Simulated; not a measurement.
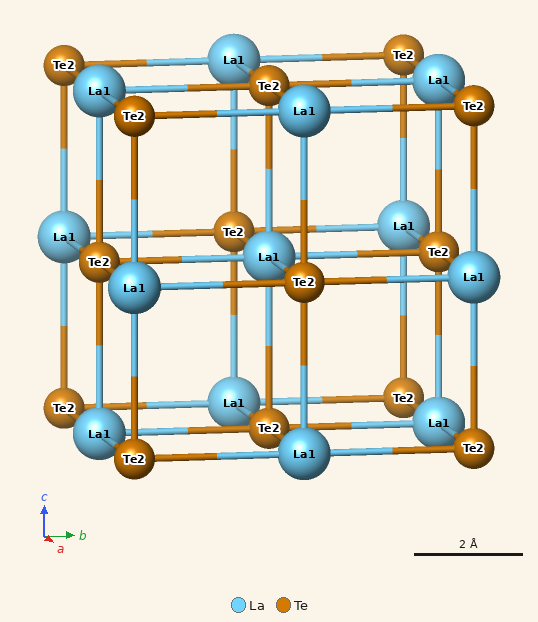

Figure 1. The structure as given in the input (ball-and-stick view of the cell 4 times as large as that of the calculation, set on its symmetry axes, seen slightly off an axis; atoms are numbered from 1 in the order of the input). Near neighbours in the crystal (not all of them lie inside the picture): La has 6 Te at 3.21 Å; Te has 6 La at 3.21 Å.

## Run report: LaTe, density-of-states calculation (part 1 of 2)

The run: density-of-states calculation of LaTe (2 atoms in the cell). Method and program: DFT PBE+U by linear response, scalar-relativistic, plane waves, PAW, no spin polarisation.

It belongs to a series of runs on one base structure; here: U by self-consistent. Figures and captions count atoms from 1; the log counts them from 0 in places.

## Input file
```yaml
crystal:
  lattice:
    - [0.0, 3.2110005518, 3.2110005518]
    - [3.2110005518, 0.0, 3.2110005518]
    - [3.2110005518, 3.2110005518, 0.0]
  atoms:
    - { symbol: La, position: [0.5, 0.5, 0.5] }
    - { symbol: Te, position: [0.0, 0.0, 0.0] }
basis:
  ecutwfc: 420
  ecutrho_ratio: 4
kpoints:
  mp_grid: { grid: [8, 8, 8] }
hamiltonian:
  xc: pbe
  hubbard:
    sites: [{ species: La, l: f, u_eff: self-consistent }]
    lr: { qmesh: [2, 2, 2], max_cycles: 8 }
scf:
  occupations: { method: gaussian, width: 0.05 }
output:
  forces: true
  stress: true
  eigenvalues: true
  populations: true
  hubbard: { sites: [{ species: La, l: f }] }
  dos: { projected: true, de: 0.02 }
  write_density: true
  write_potential: true
  elf: true
  volumetric_format: npy
```

Launched with:
```bash
dft run input.yaml --threads 4 --pin off --max-ram 6144MiB --backend cpu --events-out ev --progress --plain --runs-dir out
```

## The program's output
```
Warning: output.stress: scf.convergence.dr2_threshold = 1e-7 eV (the SCF's general default) is looser than the 2e-10 eV advised for a printed stress (1e-10 eV for each atom of the cell: 2). What an SCF threshold leaves in a stress goes as its square root, and in the free energy as the threshold itself, and one threshold admits the most on a small cell: of the crystals measured, under no hybrid functional and no lock of the moments, on runs that ended without the residual-converged pass, on stresses that held no estimate of that error, the worst erred by over 100 MPa in a component at 1e-7 eV an atom and by under 5 at 1e-10. Set scf.convergence.dr2_threshold to 2e-10 eV or tighter. The threshold is an SCF's pass mark: one that does not reach it within its budget of iterations ends unconverged, or closes short of it on a stop that the run arms, and scf.convergence.dr2_threshold's page says what that costs each kind of run
La: projections on atomic orbitals take those of the free atom [Kr 4d10] 4f0 5s2 5p6 5d1 6s2, of charge +0.00 (hamiltonian.pseudopotentials.projection_atoms); the dataset's partial waves leave at most 1.9e-5 of an orbital's norm unspanned inside its sphere
Te: projections on atomic orbitals take those of the free atom [Kr] 4d10 5s2 5p4, of charge +0.00 (hamiltonian.pseudopotentials.projection_atoms); the dataset's partial waves leave at most 7.8e-6 of an orbital's norm unspanned inside its sphere
Engine: dft, aarch64-unknown-linux-gnu
Pseudopotentials: kind: paw
Pseudopotential: La, paw, valence charge 11, recommended cutoff 420 eV (normal), La.paw
Pseudopotential: Te, paw, valence charge 16, recommended cutoff 420 eV (normal), Te.paw
Functional definition: PBE
  parameter kappa = 0.804
  parameter beta = 0.06672455060314922
  exchange = pbe_x(kappa = kappa, mu = beta*pi^2/3)
  correlation = pbe_c(beta = beta)
davidson cushion auto → on  (block headroom 4 < Hubbard manifold empty extent 7; pin scf.eigensolver.cushion to override)
LR-U cycle 1: input U_eff = [0.000] eV
Crystal: 2 atoms, lattice volume = 66.214 Å³
Basis set: ecut = 420 eV, 1291 PW (Γ), exchange–correlation on 64×64×64 points (8 copies of the dense FFT grid, shifted against one another)
Bands: 18, of which v1, the nominal top of the filled ones, is band 14 counted from 1 (13 counted from 0)
Symmetry: 48 space group operations
Space group: Fm-3m (ITA 225), of the structure as read, at distance tolerance 4.0e-5 Å
k-points: 29 of 512
Non-local potential: La, projectors of the file, l = 0: 3, l = 1: 2, l = 2: 2, l = 3: 3
Non-local potential: Te, projectors of the file, l = 0: 2, l = 1: 2, l = 2: 2, l = 3: 2
PAW form: soft (Blöchl's): semilocal exchange-correlation on the pseudo side does not see the compensation charge
PAW one-centre angular grid: La, 590 points (default); XC on 64 Gauss nodes
PAW one-centre angular grid: Te, 590 points (default); XC on 64 Gauss nodes
Initial density: superposition of atomic densities (chi_scale 0.1, normalization cell, long waves kept (reshape's long-wave potential 0.00 eV rms))
Initial wavefunctions: pseudopotential atomic-orbital guess
Functional: x = pbe(κ = 0.804, μ = 0.2195149727645171), c = pbe(β = 0.06672455060314922)
iter 1 solved again at ethr=9.37e-3 eV; its pass at ethr=1.00e-1 eV (dr2=2.53e0 eV) is discarded
SCF iter   1: F=—  HF=-13233.875035 eV  |F-HF|=—  |Δ(HF+E_count)|=         —  Δρ=3.97e-2  dr2=2.48e0  ethr=9.37e-3  ⟨swp⟩=3.2  Hψ=2690  notcnv=0
preconditioner: auto → none  [insulator: Δε(μ)=0.052 eV  Ē_g=4.811 eV  σ=0.050 eV  W_gap=0.54  n_scr=14 (ndim 8)  ℏωp=13.7 eV  f_vac=0.000  D(μ)=3.16/eV (n_scr^D=26)  ε∞_Penn≈9.1]
SCF iter   2: F=—  HF=-13233.525308 eV  |F-HF|=—  |Δ(HF+E_count)|=   3.50e-1  Δρ=2.68e-2  dr2=8.42e-1  ethr=9.19e-3  ⟨swp⟩=6.2  Hψ=1925  notcnv=0  defer=3
iter 3 solved again at ethr=2.54e-4 eV; its pass at ethr=3.12e-3 eV (dr2=6.87e-2 eV) is discarded
SCF iter   3: F=—  HF=-13233.235623 eV  |F-HF|=—  |Δ(HF+E_count)|=   2.90e-1  Δρ=1.07e-2  dr2=6.59e-2  ethr=2.54e-4  ⟨swp⟩=3.4  Hψ=2936  notcnv=0  defer=8
SCF iter   4: F=—  HF=-13233.283873 eV  |F-HF|=—  |Δ(HF+E_count)|=   4.83e-2  Δρ=1.59e-2  dr2=2.31e-1  ethr=2.44e-4  ⟨swp⟩=6.5  Hψ=2017  notcnv=0  defer=4  recentre
SCF iter   5: F=—  HF=-13233.218520 eV  |F-HF|=—  |Δ(HF+E_count)|=   6.54e-2  Δρ=2.44e-3  dr2=3.61e-3  ethr=2.44e-4  ⟨swp⟩=6.0  Hψ=1858  notcnv=0  defer=18
SCF iter   6: F=—  HF=-13233.218700 eV  |F-HF|=—  |Δ(HF+E_count)|=   1.80e-4  Δρ=1.18e-3  dr2=1.38e-3  ethr=1.34e-5  ⟨swp⟩=3.8  Hψ=1277  notcnv=0  defer=1
SCF iter   7: F=—  HF=-13233.218667 eV  |F-HF|=—  |Δ(HF+E_count)|=   3.31e-5  Δρ=1.05e-3  dr2=9.65e-4  ethr=5.12e-6  ⟨swp⟩=2.3  Hψ=1061  notcnv=0  defer=1
SCF iter   8: F=—  HF=-13233.218408 eV  |F-HF|=—  |Δ(HF+E_count)|=   2.59e-4  Δρ=4.52e-4  dr2=1.62e-4  ethr=3.57e-6  ⟨swp⟩=3.7  Hψ=1239  notcnv=0  defer=1
SCF iter   9: F=—  HF=-13233.218364 eV  |F-HF|=—  |Δ(HF+E_count)|=   4.43e-5  Δρ=8.14e-5  dr2=5.31e-6  ethr=6.00e-7  ⟨swp⟩=4.4  Hψ=1361  notcnv=0
SCF iter  10: F=—  HF=-13233.218363 eV  |F-HF|=—  |Δ(HF+E_count)|=   7.64e-7  Δρ=7.22e-6  dr2=3.00e-8  ethr=1.97e-8  ⟨swp⟩=5.0  Hψ=1385  notcnv=0
SCF iter  11: F=—  HF=-13233.218363 eV  |F-HF|=—  |Δ(HF+E_count)|=   3.91e-8  Δρ=4.67e-6  dr2=1.21e-8  ethr=1.11e-10  ⟨swp⟩=5.5  Hψ=1762  notcnv=0
SCF iter  12: F=—  HF=-13233.218363 eV  |F-HF|=—  |Δ(HF+E_count)|=   2.38e-9  Δρ=1.99e-6  dr2=5.69e-9  ethr=4.48e-11  ⟨swp⟩=3.5  Hψ=1234  notcnv=0
SCF iter  13: F=—  HF=-13233.218363 eV  |F-HF|=—  |Δ(HF+E_count)|=   1.87e-9  Δρ=5.41e-7  dr2=5.25e-10  ethr=2.11e-11  ⟨swp⟩=3.5  Hψ=1165  notcnv=0
SCF iter  14: F=—  HF=-13233.218363 eV  |F-HF|=—  |Δ(HF+E_count)|=  1.44e-10  Δρ=5.09e-7  dr2=4.72e-10  ethr=1.94e-12  ⟨swp⟩=5.1  Hψ=1534  notcnv=0
SCF iter  15: F=—  HF=-13233.218363 eV  |F-HF|=—  |Δ(HF+E_count)|=  1.15e-10  Δρ=2.81e-7  dr2=1.41e-10  ethr=1.75e-12  ⟨swp⟩=2.8  Hψ=1062  notcnv=0
SCF iter  16: F=-13233.218363 eV  HF=-13233.218363 eV  |F-HF|=1.82e-12  |Δ(HF+E_count)|=  3.09e-11  Δρ=4.97e-8  dr2=4.31e-12  ethr=1.00e-12  ⟨swp⟩=3.9  Hψ=1172  notcnv=0
SCF 1 converged in 16 iterations: F = -13233.218363 eV  dr2 = 4.31e-12
  greatest PAW one-centre occupation: 0.998 electrons in one spin orbital (limit 2), on the Te atom at site 1 (counted from 0), in its partial waves of l = 2
NSCF: frozen V_eff on 29 k-points
NSCF: frozen V_eff on 130 k-points
DFPT response loops at q = (0, 0, -0.5) (fractional): preconditioner auto → Kerker (q_TF=auto, 2.349 Å⁻¹) (partly filled bands, converged f_vac=0.000); β = 1.00, the filter's whole step (`scf.mixing.beta` (0.50) is not read by the response loops under this deck's `scf.mixing.preconditioner`; to damp them name `kerker` or `kerker_dos`, under which they read `scf.mixing.beta`, and type it under 1.00, their step now; both keys bind the ground state too); Broyden in place of MSR1
NSCF: frozen V_eff on 118 k-points
DFPT response loops at q = (0, -0.5, -0.5) (fractional): mixed as the last ones told, above
NSCF: frozen V_eff on 29 k-points
DFPT response loops at q = (0, 0, 0) (fractional): mixed as the last ones told, above
LR-U cycle 1: largest |computed − input| of the U and V asked for = 3.7294 eV
LR-U cycle 2: input U_eff = [3.729] eV
Initial density: handed on by an earlier stage of this run
Initial wavefunctions: pseudopotential atomic-orbital guess (no wavefunctions were taken with the density)
iter 1 solved again at ethr=1.49e-4 eV; its pass at ethr=1.00e-1 eV (dr2=4.02e-2 eV) is discarded
SCF iter   1: F=—  HF=-13232.942353 eV  |F-HF|=—  |Δ(HF+E_count)|=         —  Δρ=7.58e-3  dr2=4.73e-2  ethr=1.49e-4  ⟨swp⟩=9.4  Hψ=4259  notcnv=0
preconditioner: auto → Kerker (q_TF=auto, 2.349 Å⁻¹)  [metal: Δε(μ)=0.025 eV  Ē_g=7.182 eV  σ=0.050 eV  W_gap=0.27  n_scr=14 (ndim 8)  ℏωp=13.7 eV  f_vac=0.000  D(μ)=2.20/eV (n_scr^D=14)]
SCF iter   2: F=—  HF=-13232.927758 eV  |F-HF|=—  |Δ(HF+E_count)|=   1.46e-2  Δρ=4.10e-3  dr2=1.46e-2  ethr=1.49e-4  ⟨swp⟩=4.8  Hψ=1461  notcnv=0  defer=54
iter 3 solved again at ethr=5.32e-7 eV; its pass at ethr=5.41e-5 eV (dr2=1.44e-4 eV) is discarded
SCF iter   3: F=—  HF=-13232.921687 eV  |F-HF|=—  |Δ(HF+E_count)|=   6.07e-3  Δρ=5.26e-4  dr2=1.47e-4  ethr=5.32e-7  ⟨swp⟩=3.8  Hψ=2970  notcnv=0
SCF iter   4: F=—  HF=-13232.921730 eV  |F-HF|=—  |Δ(HF+E_count)|=   4.34e-5  Δρ=1.59e-4  dr2=3.31e-5  ethr=5.32e-7  ⟨swp⟩=3.4  Hψ=1227  notcnv=0
SCF iter   5: F=—  HF=-13232.921723 eV  |F-HF|=—  |Δ(HF+E_count)|=   7.71e-6  Δρ=5.67e-5  dr2=5.11e-6  ethr=1.23e-7  ⟨swp⟩=3.3  Hψ=1167  notcnv=0
SCF iter   6: F=—  HF=-13232.921722 eV  |F-HF|=—  |Δ(HF+E_count)|=   5.05e-7  Δρ=2.03e-5  dr2=2.65e-7  ethr=1.89e-8  ⟨swp⟩=4.5  Hψ=1396  notcnv=0
SCF iter   7: F=—  HF=-13232.921722 eV  |F-HF|=—  |Δ(HF+E_count)|=   1.83e-8  Δρ=5.57e-6  dr2=2.40e-8  ethr=9.83e-10  ⟨swp⟩=4.1  Hψ=1436  notcnv=0
SCF iter   8: F=—  HF=-13232.921722 eV  |F-HF|=—  |Δ(HF+E_count)|=   1.44e-8  Δρ=1.33e-6  dr2=1.63e-9  ethr=8.87e-11  ⟨swp⟩=3.9  Hψ=1280  notcnv=0
SCF iter   9: F=—  HF=-13232.921722 eV  |F-HF|=—  |Δ(HF+E_count)|=   1.00e-9  Δρ=3.32e-7  dr2=7.45e-11  ethr=6.03e-12  ⟨swp⟩=4.4  Hψ=1505  notcnv=0
SCF iter  10: F=-13232.921722 eV  HF=-13232.921722 eV  |F-HF|=9.09e-12  |Δ(HF+E_count)|=  8.19e-11  Δρ=5.70e-8  dr2=1.61e-12  ethr=1.00e-12  ⟨swp⟩=3.2  Hψ=1143  notcnv=0
SCF 2 converged in 10 iterations: F = -13232.921722 eV  dr2 = 1.61e-12
NSCF: frozen V_eff on 29 k-points
NSCF: frozen V_eff on 130 k-points
DFPT response loops at q = (0, 0, -0.5) (fractional): mixed as the last ones told, above
NSCF: frozen V_eff on 118 k-points
DFPT response loops at q = (0, -0.5, -0.5) (fractional): mixed as the last ones told, above
NSCF: frozen V_eff on 29 k-points
DFPT response loops at q = (0, 0, 0) (fractional): mixed as the last ones told, above
LR-U cycle 2: largest |computed − input| of the U and V asked for = 1.3109 eV
LR-U cycle 3: input U_eff = [2.419] eV
iter 1 solved again at ethr=2.56e-5 eV; its pass at ethr=1.00e-1 eV (dr2=6.90e-3 eV) is discarded
SCF iter   1: F=—  HF=-13233.002901 eV  |F-HF|=—  |Δ(HF+E_count)|=         —  Δρ=2.00e-3  dr2=3.30e-3  ethr=2.56e-5  ⟨swp⟩=9.7  Hψ=4543  notcnv=0
preconditioner: auto → none  [insulator: Δε(μ)=0.083 eV  Ē_g=6.615 eV  σ=0.050 eV  W_gap=0.52  n_scr=14 (ndim 8)  ℏωp=13.7 eV  f_vac=0.000  D(μ)=1.95/eV (n_scr^D=14)  ε∞_Penn≈5.3]
iter 2 solved again at ethr=1.09e-6 eV; its pass at ethr=1.22e-5 eV (dr2=2.94e-4 eV) is discarded
SCF iter   2: F=—  HF=-13233.001694 eV  |F-HF|=—  |Δ(HF+E_count)|=   1.21e-3  Δρ=5.57e-4  dr2=2.92e-4  ethr=1.09e-6  ⟨swp⟩=2.1  Hψ=2840  notcnv=0
SCF iter   3: F=—  HF=-13233.001606 eV  |F-HF|=—  |Δ(HF+E_count)|=   8.73e-5  Δρ=2.57e-4  dr2=1.46e-5  ethr=1.08e-6  ⟨swp⟩=4.2  Hψ=1264  notcnv=0
SCF iter   4: F=—  HF=-13233.001610 eV  |F-HF|=—  |Δ(HF+E_count)|=   3.17e-6  Δρ=9.06e-5  dr2=1.90e-6  ethr=5.40e-8  ⟨swp⟩=4.2  Hψ=1282  notcnv=0
SCF iter   5: F=—  HF=-13233.001610 eV  |F-HF|=—  |Δ(HF+E_count)|=   7.57e-7  Δρ=1.64e-5  dr2=7.78e-8  ethr=7.04e-9  ⟨swp⟩=4.1  Hψ=1454  notcnv=0
SCF iter   6: F=—  HF=-13233.001610 eV  |F-HF|=—  |Δ(HF+E_count)|=   5.43e-8  Δρ=3.08e-6  dr2=5.42e-9  ethr=2.88e-10  ⟨swp⟩=4.5  Hψ=1476  notcnv=0
SCF iter   7: F=—  HF=-13233.001610 eV  |F-HF|=—  |Δ(HF+E_count)|=  3.02e-10  Δρ=6.84e-7  dr2=3.54e-10  ethr=2.01e-11  ⟨swp⟩=4.4  Hψ=1411  notcnv=0
SCF iter   8: F=—  HF=-13233.001610 eV  |F-HF|=—  |Δ(HF+E_count)|=  1.55e-10  Δρ=9.29e-8  dr2=1.24e-11  ethr=1.31e-12  ⟨swp⟩=4.5  Hψ=1475  notcnv=0
SCF iter   9: F=-13233.001610 eV  HF=-13233.001610 eV  |F-HF|=3.64e-12  |Δ(HF+E_count)|=  5.46e-12  Δρ=2.27e-8  dr2=7.58e-13  ethr=1.00e-12  ⟨swp⟩=2.0  Hψ=1037  notcnv=0
SCF 3 converged in 9 iterations: F = -13233.001610 eV  dr2 = 7.58e-13
NSCF: frozen V_eff on 29 k-points
NSCF: frozen V_eff on 130 k-points
DFPT response loops at q = (0, 0, -0.5) (fractional): mixed as the last ones told, above
NSCF: frozen V_eff on 118 k-points
DFPT response loops at q = (0, -0.5, -0.5) (fractional): mixed as the last ones told, above
NSCF: frozen V_eff on 29 k-points
DFPT response loops at q = (0, 0, 0) (fractional): mixed as the last ones told, above
LR-U cycle 3: largest |computed − input| of the U and V asked for = 0.4749 eV
LR-U cycle 4: input U_eff = [2.893] eV
iter 1 solved again at ethr=8.91e-6 eV; its pass at ethr=1.00e-1 eV (dr2=2.41e-3 eV) is discarded
SCF iter   1: F=—  HF=-13232.970445 eV  |F-HF|=—  |Δ(HF+E_count)|=         —  Δρ=7.89e-4  dr2=5.14e-4  ethr=8.91e-6  ⟨swp⟩=11.9  Hψ=4988  notcnv=1
preconditioner: auto → Kerker (q_TF=auto, 2.349 Å⁻¹)  [metal: Δε(μ)=0.066 eV  Ē_g=6.817 eV  σ=0.050 eV  W_gap=0.48  n_scr=14 (ndim 8)  ℏωp=13.7 eV  f_vac=0.000  D(μ)=2.06/eV (n_scr^D=14)]
SCF iter   2: F=—  HF=-13232.970290 eV  |F-HF|=—  |Δ(HF+E_count)|=   1.55e-4  Δρ=4.16e-4  dr2=1.59e-4  ethr=1.90e-6  ⟨swp⟩=2.7  Hψ=1152  notcnv=0  defer=2
iter 3 solved again at ethr=1.43e-8 eV; its pass at ethr=5.90e-7 eV (dr2=3.86e-6 eV) is discarded
SCF iter   3: F=—  HF=-13232.970238 eV  |F-HF|=—  |Δ(HF+E_count)|=   5.18e-5  Δρ=7.09e-5  dr2=3.84e-6  ethr=1.43e-8  ⟨swp⟩=3.1  Hψ=2711  notcnv=0
SCF iter   4: F=—  HF=-13232.970238 eV  |F-HF|=—  |Δ(HF+E_count)|=   3.93e-7  Δρ=1.80e-5  dr2=2.92e-7  ethr=1.42e-8  ⟨swp⟩=4.0  Hψ=1225  notcnv=0
SCF iter   5: F=—  HF=-13232.970238 eV  |F-HF|=—  |Δ(HF+E_count)|=   3.19e-8  Δρ=6.57e-6  dr2=5.83e-8  ethr=1.08e-9  ⟨swp⟩=4.0  Hψ=1226  notcnv=0
SCF iter   6: F=—  HF=-13232.970238 eV  |F-HF|=—  |Δ(HF+E_count)|=   8.18e-9  Δρ=2.29e-6  dr2=6.93e-9  ethr=2.16e-10  ⟨swp⟩=3.4  Hψ=1381  notcnv=0
SCF iter   7: F=—  HF=-13232.970238 eV  |F-HF|=—  |Δ(HF+E_count)|=   1.86e-9  Δρ=8.72e-7  dr2=8.39e-10  ethr=2.57e-11  ⟨swp⟩=4.1  Hψ=1409  notcnv=0
SCF iter   8: F=—  HF=-13232.970238 eV  |F-HF|=—  |Δ(HF+E_count)|=  1.86e-10  Δρ=2.29e-7  dr2=5.97e-11  ethr=3.11e-12  ⟨swp⟩=3.9  Hψ=1194  notcnv=0
SCF iter   9: F=-13232.970238 eV  HF=-13232.970238 eV  |F-HF|=1.82e-12  |Δ(HF+E_count)|=  2.91e-11  Δρ=6.80e-8  dr2=6.24e-12  ethr=1.00e-12  ⟨swp⟩=3.8  Hψ=1180  notcnv=0
SCF 4 converged in 9 iterations: F = -13232.970238 eV  dr2 = 6.24e-12
NSCF: frozen V_eff on 29 k-points
NSCF: frozen V_eff on 130 k-points
DFPT response loops at q = (0, 0, -0.5) (fractional): mixed as the last ones told, above
NSCF: frozen V_eff on 118 k-points
DFPT response loops at q = (0, -0.5, -0.5) (fractional): mixed as the last ones told, above
NSCF: frozen V_eff on 29 k-points
DFPT response loops at q = (0, 0, 0) (fractional): mixed as the last ones told, above
LR-U cycle 4: largest |computed − input| of the U and V asked for = 0.1744 eV
LR-U cycle 5: input U_eff = [2.719] eV
iter 1 solved again at ethr=1.01e-5 eV; its pass at ethr=1.00e-1 eV (dr2=2.72e-3 eV) is discarded
```

Run time: the run behind this (2 atoms in its input) took 84 s of wall time on 4 threads of Arm Neoverse V1, with a peak memory of 0.6 GiB. The host was shared, and the program was a development build.
